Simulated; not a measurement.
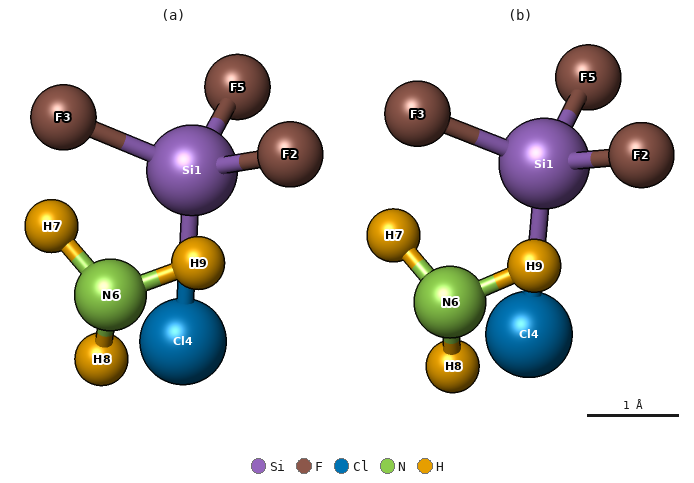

The structure of SiNH₃ClF₃ before (left) and after (right) a relaxation, at one scale.

Style: ball-and-stick. Shown from a free direction.

The run was meant to prepare an end point of a later path (reaction) calculation, from a guessed geometry; whether the relaxed structure still is that end point isn't judged here.

Method: RKS PBE0-D4/def2-SVP. (no spin polarisation; force threshold 0.03 eV/Å; at most 50 steps)

**Summarise the run.**

The energy falls by 1.85 kcal/mol in 7 geometry steps. The largest force component goes from 0.64 to 0.021 eV/Å. The atom that moves furthest after the best rigid fit is H9 (0.27 Å). Largest moves by element: H 0.27 Å, N 0.23 Å, Si 0.19 Å, F 0.18 Å, Cl 0.17 Å. Near-neighbour distances that change, for instance: N6–H9 1.032 → 1.018 Å, Si1–Cl4 2.017 → 2.012 Å, N6–H7 1.013 → 1.018 Å. Bond angles that change, for instance: H7–N6–H8 110.9° → 107.3°, F2–Si1–F3 111.8° → 109.3°, Cl4–Si1–F5 107.4° → 109.7°. The run took 32 s on 2 threads of Intel(R) Xeon(R) Platinum 8259CL CPU @ 2.50GHz (Skylake/Cascade Lake), with other jobs on the host, peak memory 0.26 GiB.
